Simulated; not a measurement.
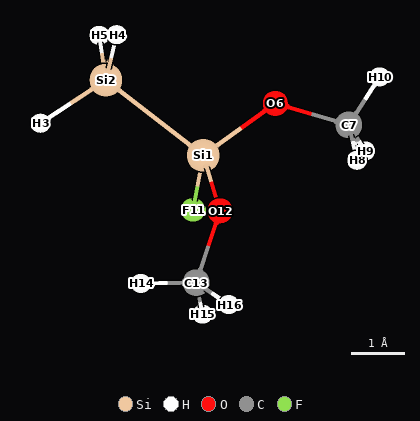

Fig. 1: The input geometry (ball-and-stick view, seen at a tilt; atoms are numbered from 1 in the order of the input). Bond lengths as drawn: C–H 1.09 to 1.10 Å, C–O 1.45 to 1.46 Å, F–Si 1.71 Å, H–Si 1.50 Å, O–Si 1.70 to 1.71 Å and Si–Si 2.35 Å.

# Molecular dynamics of C$_{2}$H$_{9}$FO$_{2}$Si$_{2}$ (part 1 of 2)

The run: molecular dynamics of C$_{2}$H$_{9}$FO$_{2}$Si$_{2}$. Method and program: RKS B3LYP/6-31G.

It belongs to a series of runs on one base structure; here: dynamics from the start. Figures and captions count atoms from 1; the log counts them from 0 in places.

### The input
```yaml
crystal:
  periodic: [false, false, false]
  atoms:
    - { symbol: Si, position_ang: [0.190698, -0.444943, 0.536501] }
    - { symbol: Si, position_ang: [0.12327, 0.372758, 2.733893] }
    - { symbol: H, position_ang: [-1.298504, 0.39735, 3.212832] }
    - { symbol: H, position_ang: [0.924454, -0.542395, 3.607452] }
    - { symbol: H, position_ang: [0.692592, 1.756937, 2.777255] }
    - { symbol: O, position_ang: [1.819696, -0.445188, 0.055619] }
    - { symbol: C, position_ang: [2.392514, -1.103805, -1.110742] }
    - { symbol: H, position_ang: [1.974168, -2.107697, -1.233149] }
    - { symbol: H, position_ang: [2.20129, -0.510332, -2.010986] }
    - { symbol: H, position_ang: [3.467776, -1.168358, -0.938626] }
    - { symbol: F, position_ang: [-0.739101, 0.542913, -0.502223] }
    - { symbol: O, position_ang: [-0.415895, -2.023654, 0.281956] }
    - { symbol: C, position_ang: [-1.754167, -2.44326, -0.090601] }
    - { symbol: H, position_ang: [-2.432499, -2.378318, 0.768351] }
    - { symbol: H, position_ang: [-2.147778, -1.831793, -0.908944] }
    - { symbol: H, position_ang: [-1.682815, -3.483716, -0.411288] }
basis:
  gaussian: { orbitals: "6-31G" }
hamiltonian:
  xc: b3lyp
md:
  timestep: 1.0
  n_steps: 166
  ensemble: nve
  temperature: 500.0
  initial_velocities: maxwell_boltzmann
  seed: 321828
  masses: [{ species: H, mass: 10.0 }]
```

Hardware: 2 threads of Arm Neoverse V1, 24 GiB of memory available, shared host.

Run as:
```bash
dft run input.yaml --threads 2 --pin off --max-ram 3072MiB --backend cpu --events-out ev --progress --plain --runs-dir out
```

### The program's output
```
Engine: dft, aarch64-unknown-linux-gnu
Functional definition: B3LYP
  parameter a0 = 0.2
  parameter ax = 0.72
  parameter ac = 0.81
  exchange = (1 - a0 - ax)*slater_x + ax*b88_x + a0*exact_x
  correlation = (1 - ac)*vwn_rpa_c + ac*lyp_c
1157 factors; integrals over basis functions are off by at most 1.7e-4 eV
mean field evaluation 1: about -24776.5168 eV, gradient 6.9e1 eV
mean field evaluation 2: about -24760.4642 eV, gradient 1.1e2 eV
mean field evaluation 4: about -24785.5018 eV, gradient 5.8e0 eV
mean field evaluation 8: about -24785.6200 eV, gradient 3.4e-1 eV
mean field evaluation 16: about -24785.6203 eV, gradient 1.8e-5 eV
mean field -24785.62031386 eV, -910.8547462373 hartree, gradient 1.8e-5 eV, S^2 0.000000; 0 other end points of the search recorded, 0 dependent functions left out
the calculation of the forces begins
reference -24785.62060104 eV, -910.8547567913 hartree; 37, 37 occupied and 52, 52 virtual orbitals, 1157 factors
md step     0: t =     0.00 fs  T =   500.0 K  F+E_penalty+E_count = -24785.62031386 eV  E_kin = 0.904820 eV  conserved = -24784.71549386 eV  (28 SCF iters)
these checks for a lower state are left out or cut short: starts, cluster_reference, orbital_swaps, neighbouring_geometries, increment
1157 factors; integrals over basis functions are off by at most 1.7e-4 eV
mean field -24785.59812615 eV, -910.8539308542 hartree, gradient 2.6e-5 eV, S^2 0.000000; 0 other end points of the search recorded, 0 dependent functions left out
the calculation of the forces begins
reference -24785.59841313 eV, -910.8539414004 hartree; 37, 37 occupied and 52, 52 virtual orbitals, 1157 factors
md step     1: t =     1.00 fs  T =   487.9 K  F+E_penalty+E_count = -24785.59812615 eV  E_kin = 0.882928 eV  conserved = -24784.71519814 eV  (30 SCF iters)
[... from here on the SCF iterations and repeated set-up lines of each step are left out, up to the last step ...]
md step     2: t =     2.00 fs  T =   454.1 K  F+E_penalty+E_count = -24785.53617382 eV  E_kin = 0.821809 eV  conserved = -24784.71436481 eV  (30 SCF iters)
md step     3: t =     3.00 fs  T =   405.8 K  F+E_penalty+E_count = -24785.44762540 eV  E_kin = 0.734437 eV  conserved = -24784.71318806 eV  (30 SCF iters)
md step     4: t =     4.00 fs  T =   353.1 K  F+E_penalty+E_count = -24785.35098734 eV  E_kin = 0.639010 eV  conserved = -24784.71197734 eV  (30 SCF iters)
md step     5: t =     5.00 fs  T =   306.2 K  F+E_penalty+E_count = -24785.26522898 eV  E_kin = 0.554152 eV  conserved = -24784.71107690 eV  (31 SCF iters)
md step     6: t =     6.00 fs  T =   272.8 K  F+E_penalty+E_count = -24785.20445586 eV  E_kin = 0.493726 eV  conserved = -24784.71073035 eV  (31 SCF iters)
md step     7: t =     7.00 fs  T =   256.0 K  F+E_penalty+E_count = -24785.17416362 eV  E_kin = 0.463194 eV  conserved = -24784.71096982 eV  (31 SCF iters)
md step     8: t =     8.00 fs  T =   253.7 K  F+E_penalty+E_count = -24785.17068565 eV  E_kin = 0.459064 eV  conserved = -24784.71162186 eV  (31 SCF iters)
md step     9: t =     9.00 fs  T =   260.5 K  F+E_penalty+E_count = -24785.18377946 eV  E_kin = 0.471361 eV  conserved = -24784.71241855 eV  (31 SCF iters)
md step    10: t =    10.00 fs  T =   269.4 K  F+E_penalty+E_count = -24785.20073097 eV  E_kin = 0.487607 eV  conserved = -24784.71312439 eV  (31 SCF iters)
md step    11: t =    11.00 fs  T =   274.4 K  F+E_penalty+E_count = -24785.21010724 eV  E_kin = 0.496516 eV  conserved = -24784.71359147 eV  (30 SCF iters)
md step    12: t =    12.00 fs  T =   271.0 K  F+E_penalty+E_count = -24785.20422866 eV  E_kin = 0.490478 eV  conserved = -24784.71375063 eV  (30 SCF iters)
md step    13: t =    13.00 fs  T =   258.0 K  F+E_penalty+E_count = -24785.18039082 eV  E_kin = 0.466804 eV  conserved = -24784.71358678 eV  (30 SCF iters)
md step    14: t =    14.00 fs  T =   236.5 K  F+E_penalty+E_count = -24785.14115334 eV  E_kin = 0.428022 eV  conserved = -24784.71313159 eV  (30 SCF iters)
md step    15: t =    15.00 fs  T =   210.7 K  F+E_penalty+E_count = -24785.09377848 eV  E_kin = 0.381299 eV  conserved = -24784.71247901 eV  (30 SCF iters)
md step    16: t =    16.00 fs  T =   186.2 K  F+E_penalty+E_count = -24785.04866390 eV  E_kin = 0.336875 eV  conserved = -24784.71178899 eV  (31 SCF iters)
md step    17: t =    17.00 fs  T =   168.8 K  F+E_penalty+E_count = -24785.01678915 eV  E_kin = 0.305539 eV  conserved = -24784.71124977 eV  (31 SCF iters)
md step    18: t =    18.00 fs  T =   163.4 K  F+E_penalty+E_count = -24785.00672649 eV  E_kin = 0.295706 eV  conserved = -24784.71102008 eV  (29 SCF iters)
md step    19: t =    19.00 fs  T =   171.8 K  F+E_penalty+E_count = -24785.02214840 eV  E_kin = 0.310976 eV  conserved = -24784.71117241 eV  (31 SCF iters)
md step    20: t =    20.00 fs  T =   192.9 K  F+E_penalty+E_count = -24785.06069932 eV  E_kin = 0.349029 eV  conserved = -24784.71166982 eV  (32 SCF iters)
md step    21: t =    21.00 fs  T =   222.2 K  F+E_penalty+E_count = -24785.11456792 eV  E_kin = 0.402180 eV  conserved = -24784.71238792 eV  (32 SCF iters)
md step    22: t =    22.00 fs  T =   253.8 K  F+E_penalty+E_count = -24785.17247275 eV  E_kin = 0.459321 eV  conserved = -24784.71315185 eV  (32 SCF iters)
md step    23: t =    23.00 fs  T =   281.1 K  F+E_penalty+E_count = -24785.22246348 eV  E_kin = 0.508688 eV  conserved = -24784.71377535 eV  (32 SCF iters)
md step    24: t =    24.00 fs  T =   298.8 K  F+E_penalty+E_count = -24785.25489744 eV  E_kin = 0.540799 eV  conserved = -24784.71409877 eV  (31 SCF iters)
md step    25: t =    25.00 fs  T =   304.5 K  F+E_penalty+E_count = -24785.26498258 eV  E_kin = 0.550962 eV  conserved = -24784.71402079 eV  (31 SCF iters)
md step    26: t =    26.00 fs  T =   298.8 K  F+E_penalty+E_count = -24785.25428554 eV  E_kin = 0.540740 eV  conserved = -24784.71354604 eV  (31 SCF iters)
md step    27: t =    27.00 fs  T =   286.1 K  F+E_penalty+E_count = -24785.23055145 eV  E_kin = 0.517739 eV  conserved = -24784.71281212 eV  (31 SCF iters)
md step    28: t =    28.00 fs  T =   272.7 K  F+E_penalty+E_count = -24785.20546918 eV  E_kin = 0.493401 eV  conserved = -24784.71206804 eV  (32 SCF iters)
md step    29: t =    29.00 fs  T =   264.8 K  F+E_penalty+E_count = -24785.19073493 eV  E_kin = 0.479136 eV  conserved = -24784.71159863 eV  (32 SCF iters)
md step    30: t =    30.00 fs  T =   266.4 K  F+E_penalty+E_count = -24785.19367721 eV  E_kin = 0.482079 eV  conserved = -24784.71159845 eV  (32 SCF iters)
md step    31: t =    31.00 fs  T =   277.5 K  F+E_penalty+E_count = -24785.21431712 eV  E_kin = 0.502249 eV  conserved = -24784.71206809 eV  (32 SCF iters)
md step    32: t =    32.00 fs  T =   294.3 K  F+E_penalty+E_count = -24785.24534715 eV  E_kin = 0.532533 eV  conserved = -24784.71281460 eV  (32 SCF iters)
md step    33: t =    33.00 fs  T =   310.3 K  F+E_penalty+E_count = -24785.27506553 eV  E_kin = 0.561514 eV  conserved = -24784.71355113 eV  (32 SCF iters)
md step    34: t =    34.00 fs  T =   319.3 K  F+E_penalty+E_count = -24785.29177312 eV  E_kin = 0.577742 eV  conserved = -24784.71403104 eV  (31 SCF iters)
md step    35: t =    35.00 fs  T =   316.9 K  F+E_penalty+E_count = -24785.28763083 eV  E_kin = 0.573502 eV  conserved = -24784.71412912 eV  (31 SCF iters)
md step    36: t =    36.00 fs  T =   302.2 K  F+E_penalty+E_count = -24785.26073408 eV  E_kin = 0.546892 eV  conserved = -24784.71384184 eV  (31 SCF iters)
md step    37: t =    37.00 fs  T =   277.4 K  F+E_penalty+E_count = -24785.21528186 eV  E_kin = 0.502028 eV  conserved = -24784.71325436 eV  (29 SCF iters)
md step    38: t =    38.00 fs  T =   247.4 K  F+E_penalty+E_count = -24785.16026754 eV  E_kin = 0.447751 eV  conserved = -24784.71251636 eV  (32 SCF iters)
md step    39: t =    39.00 fs  T =   218.4 K  F+E_penalty+E_count = -24785.10710936 eV  E_kin = 0.395292 eV  conserved = -24784.71181763 eV  (32 SCF iters)
md step    40: t =    40.00 fs  T =   196.3 K  F+E_penalty+E_count = -24785.06665396 eV  E_kin = 0.355312 eV  conserved = -24784.71134206 eV  (32 SCF iters)
md step    41: t =    41.00 fs  T =   185.2 K  F+E_penalty+E_count = -24785.04628001 eV  E_kin = 0.335070 eV  conserved = -24784.71121047 eV  (33 SCF iters)
md step    42: t =    42.00 fs  T =   186.0 K  F+E_penalty+E_count = -24785.04803204 eV  E_kin = 0.336602 eV  conserved = -24784.71142957 eV  (33 SCF iters)
md step    43: t =    43.00 fs  T =   197.0 K  F+E_penalty+E_count = -24785.06846352 eV  E_kin = 0.356559 eV  conserved = -24784.71190480 eV  (33 SCF iters)
md step    44: t =    44.00 fs  T =   214.2 K  F+E_penalty+E_count = -24785.10005913 eV  E_kin = 0.387566 eV  conserved = -24784.71249321 eV  (31 SCF iters)
md step    45: t =    45.00 fs  T =   232.3 K  F+E_penalty+E_count = -24785.13346862 eV  E_kin = 0.420413 eV  conserved = -24784.71305545 eV  (32 SCF iters)
md step    46: t =    46.00 fs  T =   246.6 K  F+E_penalty+E_count = -24785.15973699 eV  E_kin = 0.446252 eV  conserved = -24784.71348531 eV  (32 SCF iters)
md step    47: t =    47.00 fs  T =   253.3 K  F+E_penalty+E_count = -24785.17210593 eV  E_kin = 0.458407 eV  conserved = -24784.71369894 eV  (32 SCF iters)
md step    48: t =    48.00 fs  T =   250.8 K  F+E_penalty+E_count = -24785.16742126 eV  E_kin = 0.453794 eV  conserved = -24784.71362731 eV  (32 SCF iters)
md step    49: t =    49.00 fs  T =   239.8 K  F+E_penalty+E_count = -24785.14721474 eV  E_kin = 0.433985 eV  conserved = -24784.71323007 eV  (32 SCF iters)
md step    50: t =    50.00 fs  T =   224.2 K  F+E_penalty+E_count = -24785.11821877 eV  E_kin = 0.405678 eV  conserved = -24784.71254061 eV  (32 SCF iters)
md step    51: t =    51.00 fs  T =   210.0 K  F+E_penalty+E_count = -24785.09166358 eV  E_kin = 0.379951 eV  conserved = -24784.71171301 eV  (33 SCF iters)
md step    52: t =    52.00 fs  T =   204.3 K  F+E_penalty+E_count = -24785.08072328 eV  E_kin = 0.369704 eV  conserved = -24784.71101939 eV  (33 SCF iters)
md step    53: t =    53.00 fs  T =   213.0 K  F+E_penalty+E_count = -24785.09626705 eV  E_kin = 0.385513 eV  conserved = -24784.71075367 eV  (25 SCF iters)
md step    54: t =    54.00 fs  T =   238.3 K  F+E_penalty+E_count = -24785.14238959 eV  E_kin = 0.431306 eV  conserved = -24784.71108337 eV  (33 SCF iters)
md step    55: t =    55.00 fs  T =   277.4 K  F+E_penalty+E_count = -24785.21392731 eV  E_kin = 0.501986 eV  conserved = -24784.71194140 eV  (34 SCF iters)
md step    56: t =    56.00 fs  T =   322.9 K  F+E_penalty+E_count = -24785.29745790 eV  E_kin = 0.584392 eV  conserved = -24784.71306574 eV  (29 SCF iters)
md step    57: t =    57.00 fs  T =   365.4 K  F+E_penalty+E_count = -24785.37533306 eV  E_kin = 0.661210 eV  conserved = -24784.71412277 eV  (32 SCF iters)
md step    58: t =    58.00 fs  T =   395.7 K  F+E_penalty+E_count = -24785.43085538 eV  E_kin = 0.716014 eV  conserved = -24784.71484148 eV  (30 SCF iters)
md step    59: t =    59.00 fs  T =   407.6 K  F+E_penalty+E_count = -24785.45260881 eV  E_kin = 0.737541 eV  conserved = -24784.71506768 eV  (30 SCF iters)
md step    60: t =    60.00 fs  T =   399.1 K  F+E_penalty+E_count = -24785.43700705 eV  E_kin = 0.722251 eV  conserved = -24784.71475636 eV  (31 SCF iters)
md step    61: t =    61.00 fs  T =   373.1 K  F+E_penalty+E_count = -24785.38906027 eV  E_kin = 0.675103 eV  conserved = -24784.71395763 eV  (31 SCF iters)
md step    62: t =    62.00 fs  T =   336.4 K  F+E_penalty+E_count = -24785.32150905 eV  E_kin = 0.608675 eV  conserved = -24784.71283380 eV  (31 SCF iters)
md step    63: t =    63.00 fs  T =   298.6 K  F+E_penalty+E_count = -24785.25211676 eV  E_kin = 0.540438 eV  conserved = -24784.71167907 eV  (32 SCF iters)
md step    64: t =    64.00 fs  T =   269.7 K  F+E_penalty+E_count = -24785.19898458 eV  E_kin = 0.488124 eV  conserved = -24784.71086090 eV  (32 SCF iters)
md step    65: t =    65.00 fs  T =   256.5 K  F+E_penalty+E_count = -24785.17486792 eV  E_kin = 0.464202 eV  conserved = -24784.71066623 eV  (25 SCF iters)
md step    66: t =    66.00 fs  T =   260.7 K  F+E_penalty+E_count = -24785.18283268 eV  E_kin = 0.471694 eV  conserved = -24784.71113852 eV  (25 SCF iters)
md step    67: t =    67.00 fs  T =   278.2 K  F+E_penalty+E_count = -24785.21558149 eV  E_kin = 0.503528 eV  conserved = -24784.71205393 eV  (31 SCF iters)
md step    68: t =    68.00 fs  T =   301.6 K  F+E_penalty+E_count = -24785.25877112 eV  E_kin = 0.545705 eV  conserved = -24784.71306579 eV  (31 SCF iters)
md step    69: t =    69.00 fs  T =   321.8 K  F+E_penalty+E_count = -24785.29629825 eV  E_kin = 0.582421 eV  conserved = -24784.71387724 eV  (31 SCF iters)
md step    70: t =    70.00 fs  T =   331.9 K  F+E_penalty+E_count = -24785.31497786 eV  E_kin = 0.600649 eV  conserved = -24784.71432908 eV  (30 SCF iters)
md step    71: t =    71.00 fs  T =   327.6 K  F+E_penalty+E_count = -24785.30723260 eV  E_kin = 0.592850 eV  conserved = -24784.71438217 eV  (31 SCF iters)
md step    72: t =    72.00 fs  T =   308.3 K  F+E_penalty+E_count = -24785.27190540 eV  E_kin = 0.557840 eV  conserved = -24784.71406501 eV  (31 SCF iters)
md step    73: t =    73.00 fs  T =   276.6 K  F+E_penalty+E_count = -24785.21391258 eV  E_kin = 0.500474 eV  conserved = -24784.71343858 eV  (31 SCF iters)
md step    74: t =    74.00 fs  T =   238.0 K  F+E_penalty+E_count = -24785.14324600 eV  E_kin = 0.430647 eV  conserved = -24784.71259913 eV  (31 SCF iters)
md step    75: t =    75.00 fs  T =   199.8 K  F+E_penalty+E_count = -24785.07334423 eV  E_kin = 0.361653 eV  conserved = -24784.71169158 eV  (33 SCF iters)
md step    76: t =    76.00 fs  T =   170.1 K  F+E_penalty+E_count = -24785.01865359 eV  E_kin = 0.307737 eV  conserved = -24784.71091703 eV  (29 SCF iters)
md step    77: t =    77.00 fs  T =   155.2 K  F+E_penalty+E_count = -24784.99140956 eV  E_kin = 0.280921 eV  conserved = -24784.71048857 eV  (25 SCF iters)
md step    78: t =    78.00 fs  T =   159.0 K  F+E_penalty+E_count = -24784.99831288 eV  E_kin = 0.287756 eV  conserved = -24784.71055702 eV  (25 SCF iters)
md step    79: t =    79.00 fs  T =   180.8 K  F+E_penalty+E_count = -24785.03826015 eV  E_kin = 0.327126 eV  conserved = -24784.71113406 eV  (25 SCF iters)
md step    80: t =    80.00 fs  T =   215.6 K  F+E_penalty+E_count = -24785.10221285 eV  E_kin = 0.390134 eV  conserved = -24784.71207836 eV  (31 SCF iters)
md step    81: t =    81.00 fs  T =   255.5 K  F+E_penalty+E_count = -24785.17542187 eV  E_kin = 0.462274 eV  conserved = -24784.71314760 eV  (30 SCF iters)
md step    82: t =    82.00 fs  T =   291.3 K  F+E_penalty+E_count = -24785.24121481 eV  E_kin = 0.527130 eV  conserved = -24784.71408513 eV  (30 SCF iters)
md step    83: t =    83.00 fs  T =   315.2 K  F+E_penalty+E_count = -24785.28505640 eV  E_kin = 0.570373 eV  conserved = -24784.71468387 eV  (30 SCF iters)
md step    84: t =    84.00 fs  T =   322.2 K  F+E_penalty+E_count = -24785.29785966 eV  E_kin = 0.583047 eV  conserved = -24784.71481300 eV  (30 SCF iters)
md step    85: t =    85.00 fs  T =   311.5 K  F+E_penalty+E_count = -24785.27806068 eV  E_kin = 0.563632 eV  conserved = -24784.71442917 eV  (30 SCF iters)
md step    86: t =    86.00 fs  T =   286.6 K  F+E_penalty+E_count = -24785.23223087 eV  E_kin = 0.518634 eV  conserved = -24784.71359730 eV  (30 SCF iters)
md step    87: t =    87.00 fs  T =   255.0 K  F+E_penalty+E_count = -24785.17389304 eV  E_kin = 0.461371 eV  conserved = -24784.71252198 eV  (30 SCF iters)
md step    88: t =    88.00 fs  T =   225.8 K  F+E_penalty+E_count = -24785.12016454 eV  E_kin = 0.408630 eV  conserved = -24784.71153443 eV  (30 SCF iters)
md step    89: t =    89.00 fs  T =   207.5 K  F+E_penalty+E_count = -24785.08655333 eV  E_kin = 0.375566 eV  conserved = -24784.71098731 eV  (30 SCF iters)
md step    90: t =    90.00 fs  T =   204.8 K  F+E_penalty+E_count = -24785.08160664 eV  E_kin = 0.370535 eV  conserved = -24784.71107211 eV  (30 SCF iters)
md step    91: t =    91.00 fs  T =   216.8 K  F+E_penalty+E_count = -24785.10402030 eV  E_kin = 0.392306 eV  conserved = -24784.71171455 eV  (30 SCF iters)
md step    92: t =    92.00 fs  T =   238.2 K  F+E_penalty+E_count = -24785.14375716 eV  E_kin = 0.431129 eV  conserved = -24784.71262826 eV  (30 SCF iters)
md step    93: t =    93.00 fs  T =   261.3 K  F+E_penalty+E_count = -24785.18637076 eV  E_kin = 0.472886 eV  conserved = -24784.71348441 eV  (30 SCF iters)
md step    94: t =    94.00 fs  T =   278.5 K  F+E_penalty+E_count = -24785.21811394 eV  E_kin = 0.504072 eV  conserved = -24784.71404148 eV  (30 SCF iters)
md step    95: t =    95.00 fs  T =   284.9 K  F+E_penalty+E_count = -24785.22981742 eV  E_kin = 0.515632 eV  conserved = -24784.71418495 eV  (30 SCF iters)
md step    96: t =    96.00 fs  T =   279.0 K  F+E_penalty+E_count = -24785.21882127 eV  E_kin = 0.504909 eV  conserved = -24784.71391201 eV  (29 SCF iters)
md step    97: t =    97.00 fs  T =   262.9 K  F+E_penalty+E_count = -24785.18907301 eV  E_kin = 0.475754 eV  conserved = -24784.71331859 eV  (30 SCF iters)
md step    98: t =    98.00 fs  T =   241.5 K  F+E_penalty+E_count = -24785.14960811 eV  E_kin = 0.437024 eV  conserved = -24784.71258426 eV  (30 SCF iters)
md step    99: t =    99.00 fs  T =   220.9 K  F+E_penalty+E_count = -24785.11170337 eV  E_kin = 0.399772 eV  conserved = -24784.71193159 eV  (30 SCF iters)
md step   100: t =   100.00 fs  T =   206.6 K  F+E_penalty+E_count = -24785.08539312 eV  E_kin = 0.373841 eV  conserved = -24784.71155214 eV  (31 SCF iters)
md step   101: t =   101.00 fs  T =   201.7 K  F+E_penalty+E_count = -24785.07648043 eV  E_kin = 0.364945 eV  conserved = -24784.71153561 eV  (32 SCF iters)
md step   102: t =   102.00 fs  T =   206.3 K  F+E_penalty+E_count = -24785.08510936 eV  E_kin = 0.373264 eV  conserved = -24784.71184555 eV  (32 SCF iters)
md step   103: t =   103.00 fs  T =   217.7 K  F+E_penalty+E_count = -24785.10629702 eV  E_kin = 0.393953 eV  conserved = -24784.71234418 eV  (32 SCF iters)
md step   104: t =   104.00 fs  T =   231.6 K  F+E_penalty+E_count = -24785.13203071 eV  E_kin = 0.419174 eV  conserved = -24784.71285673 eV  (32 SCF iters)
md step   105: t =   105.00 fs  T =   243.6 K  F+E_penalty+E_count = -24785.15400882 eV  E_kin = 0.440781 eV  conserved = -24784.71322764 eV  (33 SCF iters)
md step   106: t =   106.00 fs  T =   250.2 K  F+E_penalty+E_count = -24785.16610129 eV  E_kin = 0.452738 eV  conserved = -24784.71336365 eV  (32 SCF iters)
md step   107: t =   107.00 fs  T =   250.1 K  F+E_penalty+E_count = -24785.16586973 eV  E_kin = 0.452623 eV  conserved = -24784.71324684 eV  (32 SCF iters)
md step   108: t =   108.00 fs  T =   244.2 K  F+E_penalty+E_count = -24785.15490854 eV  E_kin = 0.441983 eV  conserved = -24784.71292524 eV  (32 SCF iters)
md step   109: t =   109.00 fs  T =   235.2 K  F+E_penalty+E_count = -24785.13812105 eV  E_kin = 0.425630 eV  conserved = -24784.71249124 eV  (33 SCF iters)
md step   110: t =   110.00 fs  T =   226.7 K  F+E_penalty+E_count = -24785.12226277 eV  E_kin = 0.410204 eV  conserved = -24784.71205835 eV  (33 SCF iters)
md step   111: t =   111.00 fs  T =   222.4 K  F+E_penalty+E_count = -24785.11414965 eV  E_kin = 0.402416 eV  conserved = -24784.71173331 eV  (33 SCF iters)
md step   112: t =   112.00 fs  T =   225.1 K  F+E_penalty+E_count = -24785.11892477 eV  E_kin = 0.407322 eV  conserved = -24784.71160284 eV  (33 SCF iters)
md step   113: t =   113.00 fs  T =   235.9 K  F+E_penalty+E_count = -24785.13867112 eV  E_kin = 0.426955 eV  conserved = -24784.71171608 eV  (32 SCF iters)
md step   114: t =   114.00 fs  T =   254.0 K  F+E_penalty+E_count = -24785.17163638 eV  E_kin = 0.459564 eV  conserved = -24784.71207248 eV  (31 SCF iters)
md step   115: t =   115.00 fs  T =   276.1 K  F+E_penalty+E_count = -24785.21227762 eV  E_kin = 0.499665 eV  conserved = -24784.71261273 eV  (29 SCF iters)
md step   116: t =   116.00 fs  T =   297.9 K  F+E_penalty+E_count = -24785.25223404 eV  E_kin = 0.539010 eV  conserved = -24784.71322359 eV  (30 SCF iters)
```
